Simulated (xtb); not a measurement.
TaNH$_{2}$OF$_{2}$: geometry relaxation (part 1 of 3)

The run: geometry relaxation of TaNH$_{2}$OF$_{2}$, SMILES [NH]=[Ta]([OH])([F])[F]. Method and program: GFN1-xTB (xtb 6.7.1).

The geometry comes from this level: PBE0-D4/def2-TZVP.

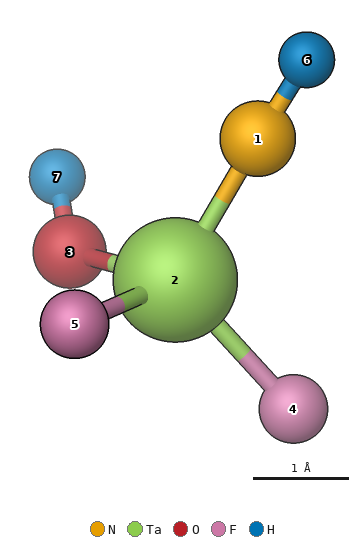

Fig. 1: The starting structure (ball-and-stick view, seen at a tilt; atoms are numbered from 1 in the order of the input). Sticks mark near contacts. Bond lengths as drawn: F–Ta 1.88 Å, H–N 1.01 Å, H–O 0.96 Å, N–Ta 1.76 Å and O–Ta 1.89 Å.

## Input (struc.xyz)
```
7

N     -0.798600     1.006400     0.617600
Ta    -0.071700    -0.127800    -0.512500
O      1.289900    -1.087500     0.388200
F     -1.392500    -1.327000    -1.116100
F      0.679500     0.831100    -1.949000
H     -1.240500     1.667900     1.232200
H      1.595200    -1.031200     1.293900
```

Hardware: 1 thread of Intel Xeon @ 2.70GHz, 189 GiB of memory available, shared host.

Launched with:
```bash
xtb struc.xyz --gfn 1 -u 0 --opt vtight | tee struc.out
```

## The program's output
```
* xtb version 6.7.1
   ID    Z sym.   atoms
    1    7 N      1
    2   73 Ta     2
    3    8 O      3
    4    9 F      4, 5
    5    1 H      6, 7

           -------------------------------------------------
          |                Calculation Setup                |
           -------------------------------------------------

          program call               : xtb struc.xyz --gfn 1 -u 0 --opt vtight
          coordinate file            : struc.xyz
          omp threads                :                     1

           -------------------------------------------------
          |                 G F N 1 - x T B                 |
           -------------------------------------------------

      * Hamiltonian:
        H0-scaling (s, p, d)           1.850000    2.250000    2.000000
        zeta-weighting                 0.000000
      * Dispersion:
        s8                             2.400000
        a1                             0.630000
        a2                             5.000000
        s9                             0.000000
      * Repulsion:
        kExp                           1.500000
        rExp                           1.000000
      * Coulomb:
        alpha                          2.000000
        third order                    atomic
        anisotropic                    false
      * Halogen bond correction:
        rad-scale                      1.300000
        damping                        0.440000

          ...................................................
          :                      SETUP                      :
          :.................................................:
          :  # basis functions                  30          :
          :  # atomic orbitals                  29          :
          :  # shells                           15          :
          :  # electrons                        32          :
          :  # halogen bonds                     0          :
          :  max. iterations                   250          :
          :  Hamiltonian                  GFN1-xTB          :
          :  restarted?                      false          :
          :  GBSA solvation                  false          :
          :  PC potential                    false          :
          :  electronic temp.          300.0000000     K    :
          :  accuracy                    1.0000000          :
          :  -> integral cutoff          0.2500000E+02      :
          :  -> integral neglect         0.1000000E-07      :
          :  -> SCF convergence          0.1000000E-05 Eh   :
          :  -> wf. convergence          0.2000000E-04 e    :
          :  Broyden damping             0.4000000          :
          :  net charge                          0          :
          :  unpaired electrons                  0          :
          ...................................................

 iter      E             dE          RMSdq      gap      omega  full diag
   1    -21.4205030 -0.214205E+02  0.678E+00    3.51       0.0  T
   2    -21.4346886 -0.141856E-01  0.460E+00    4.28       1.0  T
   3    -21.4084018  0.262868E-01  0.295E+00    3.35       1.0  T
   4    -21.4478794 -0.394776E-01  0.303E-01    3.83       1.0  T
   5    -21.4480356 -0.156152E-03  0.332E-02    3.86       1.1  T
   6    -21.4480368 -0.118664E-05  0.476E-02    3.88       1.0  T
   7    -21.4480467 -0.991854E-05  0.154E-02    3.87       2.5  T
   8    -21.4480479 -0.123470E-05  0.310E-03    3.87      12.2  T
   9    -21.4480479 -0.253648E-07  0.335E-04    3.87     112.8  T
  10    -21.4480479 -0.103562E-09  0.185E-04    3.87     204.4  T
  11    -21.4480479 -0.135561E-09  0.342E-06    3.87   11039.5  T

   *** convergence criteria satisfied after 11 iterations ***

         #    Occupation            Energy/Eh            Energy/eV
      -------------------------------------------------------------
         1        2.0000           -0.8037331             -21.8707
       ...           ...                  ...                  ...
        10        2.0000           -0.4833670             -13.1531
        11        2.0000           -0.4806953             -13.0804
        12        2.0000           -0.4794845             -13.0474
        13        2.0000           -0.4784189             -13.0184
        14        2.0000           -0.4754853             -12.9386
        15        2.0000           -0.4071730             -11.0797
        16        2.0000           -0.4061274             -11.0513 (HOMO)
        17                         -0.2640646              -7.1856 (LUMO)
        18                         -0.2561336              -6.9697
        19                         -0.1964975              -5.3470
        20                         -0.1946725              -5.2973
        21                         -0.1821073              -4.9554
       ...                                ...                  ...
        29                          0.7544225              20.5289
      -------------------------------------------------------------
                  HL-Gap            0.1420627 Eh            3.8657 eV
             Fermi-level           -0.3350960 Eh           -9.1184 eV

 SCC (total)                   0 d,  0 h,  0 min,  0.007 sec
 SCC setup                      ...        0 min,  0.000 sec (  1.286%)
 Dispersion                     ...        0 min,  0.000 sec (  0.458%)
 classical contributions        ...        0 min,  0.000 sec (  0.187%)
 integral evaluation            ...        0 min,  0.002 sec ( 21.675%)
 iterations                     ...        0 min,  0.003 sec ( 35.051%)
 molecular gradient             ...        0 min,  0.003 sec ( 39.306%)
 printout                       ...        0 min,  0.000 sec (  1.881%)

         :::::::::::::::::::::::::::::::::::::::::::::::::::::
         ::                     SUMMARY                     ::
         :::::::::::::::::::::::::::::::::::::::::::::::::::::
         :: total energy             -21.355941710398 Eh    ::
         :: gradient norm              0.058478053009 Eh/a0 ::
         :: HOMO-LUMO gap              3.865723668205 eV    ::
         ::.................................................::
         :: SCC energy               -21.448047949781 Eh    ::
         :: -> electrostatic           0.176133318830 Eh    ::
         :: repulsion energy           0.093806046392 Eh    ::
         :: dispersion energy         -0.001699807008 Eh    ::
         :: halogen bond corr.         0.000000000000 Eh    ::
         :: add. restraining           0.000000000000 Eh    ::
         :: total charge              -0.000000000000 e     ::
         :::::::::::::::::::::::::::::::::::::::::::::::::::::

      -----------------------------------------------------------
     |                   =====================                   |
     |                        A N C O P T                        |
     |                   =====================                   |
     |               Approximate Normal Coordinate               |
     |                Rational Function Optimizer                |
      -----------------------------------------------------------
      -----------------------------------------------------------
     |                   =====================                   |
     |                        A N C O P T                        |
     |                   =====================                   |
     |               Approximate Normal Coordinate               |
     |                Rational Function Optimizer                |
      -----------------------------------------------------------

          ...................................................
          :                      SETUP                      :
          :.................................................:
          :   optimization level         verytight          :
          :   max. optcycles                   200          :
          :   ANC micro-cycles                  20          :
          :   degrees of freedom                15          :
          :.................................................:
          :   RF solver                   davidson          :
          :   write xtbopt.log                true          :
          :   linear?                        false          :
          :   energy convergence         0.1000000E-06 Eh   :
          :   grad. convergence          0.2000000E-03 Eh/α :
          :   maxmium RF displ.          1.0000000          :
          :   Hlow (freq-cutoff)         0.1000000E-01      :
          :   Hmax (freq-cutoff)         5.0000000          :
          :   S6 in model hess.         20.0000000          :
          ...................................................

generating ANC from exact Hessian ...
Using Lindh-Hessian (1995)
 Shifting diagonal of input Hessian by    9.6080027313532306E-003
 Lowest  eigenvalues of input Hessian
    0.000000    0.000000    0.000000    0.000000    0.000000    0.000000
    0.010000    0.018910    0.019638    0.027984    0.033115    0.042814
    0.057360    0.112173    0.228217    0.271489    0.629011    0.669948
 Highest eigenvalues
    0.271489    0.629011    0.669948    0.729815    1.366522    1.557662

........................................................................
.............................. CYCLE    1 ..............................
........................................................................

 iter      E             dE          RMSdq      gap      omega  full diag
   1    -21.4480479 -0.214480E+02  0.106E-06    3.87       0.0  T
   2    -21.4480479 -0.355271E-13  0.686E-07    3.87   55076.1  T
   3    -21.4480479  0.355271E-14  0.193E-07    3.87  100000.0  T
     SCC iter.                  ...        0 min,  0.001 sec
     gradient                   ...        0 min,  0.003 sec
 * total energy  :   -21.3559417 Eh     change       -0.5684342E-13 Eh
   gradient norm :     0.0584780 Eh/α   predicted     0.0000000E+00 (-100.00%)
   displ. norm   :     0.1542097 α      lambda       -0.5352245E-02
   maximum displ.:     0.1030686 α      in ANC's #5, #2, #11, ...

........................................................................
.............................. CYCLE    2 ..............................
........................................................................

 iter      E             dE          RMSdq      gap      omega  full diag
   1    -21.4467047 -0.214467E+02  0.127E-01    3.89       0.0  T
   2    -21.4467189 -0.142391E-04  0.877E-02    3.94       1.0  T
   3    -21.4467710 -0.520858E-04  0.233E-02    3.92       1.6  T
   4    -21.4467719 -0.855219E-06  0.236E-03    3.92      16.0  T
   5    -21.4467719 -0.805894E-08  0.670E-04    3.92      56.4  T
   6    -21.4467719 -0.164365E-08  0.665E-05    3.92     568.5  T
   7    -21.4467719 -0.158309E-10  0.115E-05    3.92    3274.5  T
     SCC iter.                  ...        0 min,  0.001 sec
     gradient                   ...        0 min,  0.003 sec
 * total energy  :   -21.3595431 Eh     change       -0.3601344E-02 Eh
   gradient norm :     0.0213530 Eh/α   predicted    -0.2739761E-02 ( -23.92%)
   displ. norm   :     0.1314116 α      lambda       -0.2485963E-02
   maximum displ.:     0.1041812 α      in ANC's #10, #5, #11, ...

........................................................................
.............................. CYCLE    3 ..............................
........................................................................

 iter      E             dE          RMSdq      gap      omega  full diag
   1    -21.4524695 -0.214525E+02  0.536E-02    4.08       0.0  T
   2    -21.4524733 -0.386395E-05  0.644E-02    4.06       1.0  T
   3    -21.4524835 -0.102037E-04  0.326E-02    4.07       1.2  T
   4    -21.4524842 -0.684373E-06  0.290E-03    4.07      13.0  T
   5    -21.4524842 -0.199543E-07  0.583E-04    4.07      64.9  T
   6    -21.4524842 -0.631729E-09  0.155E-04    4.07     243.2  T
   7    -21.4524842 -0.139384E-09  0.112E-05    4.07    3377.2  T
     SCC iter.                  ...        0 min,  0.001 sec
     gradient                   ...        0 min,  0.003 sec
 * total energy  :   -21.3610158 Eh     change       -0.1472775E-02 Eh
   gradient norm :     0.0087590 Eh/α   predicted    -0.1264447E-02 ( -14.15%)
   displ. norm   :     0.0826682 α      lambda       -0.3557290E-03
   maximum displ.:     0.0588751 α      in ANC's #2, #10, #8, ...

........................................................................
.............................. CYCLE    4 ..............................
........................................................................

 iter      E             dE          RMSdq      gap      omega  full diag
   1    -21.4549489 -0.214549E+02  0.542E-02    4.12       0.0  T
   2    -21.4549546 -0.570202E-05  0.516E-02    4.10       1.0  T
   3    -21.4549684 -0.137902E-04  0.722E-03    4.11       5.2  T
   4    -21.4549684 -0.283543E-07  0.163E-03    4.11      23.2  T
   5    -21.4549684  0.104816E-09  0.816E-04    4.11      46.3  T
   6    -21.4549684 -0.225147E-08  0.983E-05    4.11     384.4  T
   7    -21.4549684 -0.238423E-10  0.362E-06    4.11   10433.7  T
     SCC iter.                  ...        0 min,  0.001 sec
     gradient                   ...        0 min,  0.003 sec
 * total energy  :   -21.3612805 Eh     change       -0.2647191E-03 Eh
   gradient norm :     0.0087921 Eh/α   predicted    -0.1790796E-03 ( -32.35%)
   displ. norm   :     0.1406462 α      lambda       -0.3979004E-03
   maximum displ.:     0.1068822 α      in ANC's #2, #8, #5, ...

........................................................................
.............................. CYCLE    5 ..............................
........................................................................
```

The xtb run behind this (7 atoms in its input) took 0.13 s of wall time on one thread of Intel Xeon at 2.7 GHz. The machine was shared with other jobs, which can slow a run.
